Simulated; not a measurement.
**C2H4FNOSi (SMILES CO[SiH](F)C#N): density, localisation and related maps**

Input

```
crystal:
  periodic: [false, false, false]
  atoms:
    - {symbol: C, position_ang: [0.084232, -1.083189, -1.145845]}
    - {symbol: O, position_ang: [0.586712, -0.835974, 0.157184]}
    - {symbol: Si, position_ang: [0.081582, 0.261355, 1.215369]}
    - {symbol: F, position_ang: [-1.369165, -0.048255, 1.774460]}
    - {symbol: C, position_ang: [-0.080356, 1.892884, 0.352344]}
    - {symbol: N, position_ang: [-0.145765, 2.893706, -0.213161]}
    - {symbol: H, position_ang: [0.818180, -1.689659, -1.675349]}
    - {symbol: H, position_ang: [-0.067762, -0.148956, -1.694039]}
    - {symbol: H, position_ang: [-0.860421, -1.629014, -1.093014]}
    - {symbol: H, position_ang: [1.035861, 0.335804, 2.325052]}
basis:
  gaussian: {orbitals: def2-TZVPP}
hamiltonian: {xc: pbe0, dispersion: d4}
output: {orbitals: {seedname: orbitals}}
```

Command:

```sh
dft run in.yaml --threads 4 --pin off --events-out ev --progress --plain --max-ram 10444MiB
```

Geometry: PBE0-D4/def2-TZVP.

Computed with an electronic-structure code, RKS PBE0-D4/def2-TZVPP.

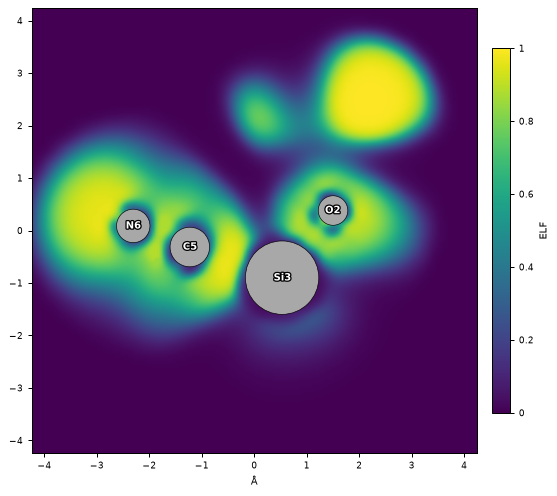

Figure 1. Electron localisation function on the plane of atoms O2, Si3 and C5. Grey discs cover the atomic cores.

### Interpret the plot.

- The plane passes through O, Si, C and N nuclei.
- C–N (1.15 Å): the ELF peaks at about 0.85 between the atoms (a short, multiple covalent bond).
- Si–O (1.61 Å): the ELF peaks at about 0.85 between the atoms; a short, strongly polar bond.
- C–Si (1.85 Å): the ELF peaks at about 0.95 between the atoms, as expected for localised, covalent bonding.
- The ELF also peaks beside N6 and O2, away from the bonds: lone-pair regions.

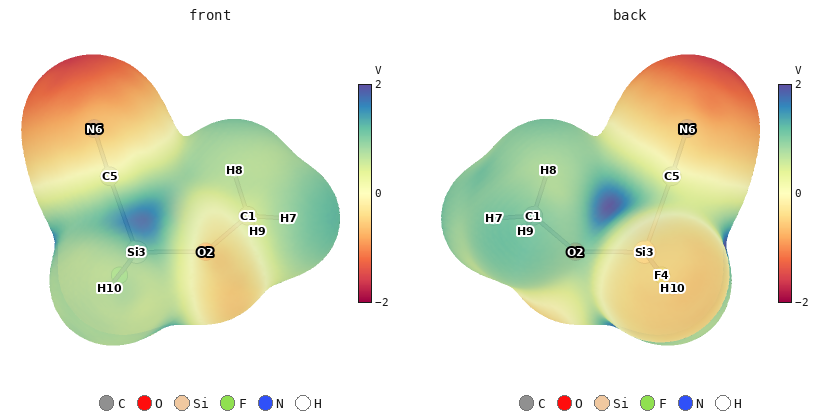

Figure 2. The electrostatic potential painted on the density surface at 0.002 e/bohr³, seen from the front and from behind; red is negative and blue positive.

### Describe the electrostatic potential map.

The most negative region (about −1.5 V) lies over N6, the most positive (about +1.9 V) over Si3. N6 is a likely acceptor of a hydrogen bond.

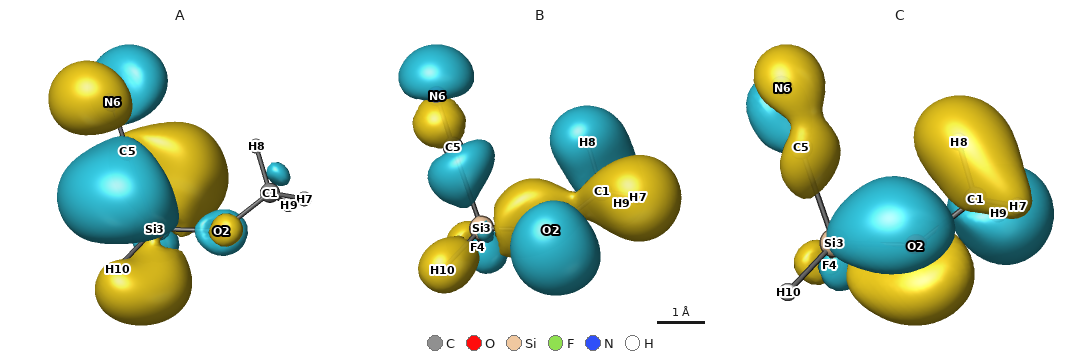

Figure 3. Three frontier orbitals at ±0.08 Å⁻³ᐟ² (yellow and cyan are the two phases), in no order.

### Which picture is the HOMO−1, the HOMO and the LUMO?

B is the HOMO−1 (−9.88 eV). It lies mainly on O2 (about 45 %), C1 (about 15 %), H7 (about 10 %), Si3 (about 5 %) and N6 (about 5 %). C is the HOMO (−9.48 eV). It lies mainly on O2 (about 50 %), C1 (about 15 %), H9 (about 10 %) and H8 (about 5 %). A is the LUMO (−0.90 eV). It lies mainly on Si3 (about 30 %), N6 (about 30 %) and C5 (about 25 %).

### What is the HOMO–LUMO gap?

8.58 eV between the orbital energies.

A run of the PBE0-D4/def2-TZVPP single point behind this (10 atoms in its input) took 3.1 s (wall time) on 4 threads of Arm Neoverse V1. The host was shared, and the program was a development build.
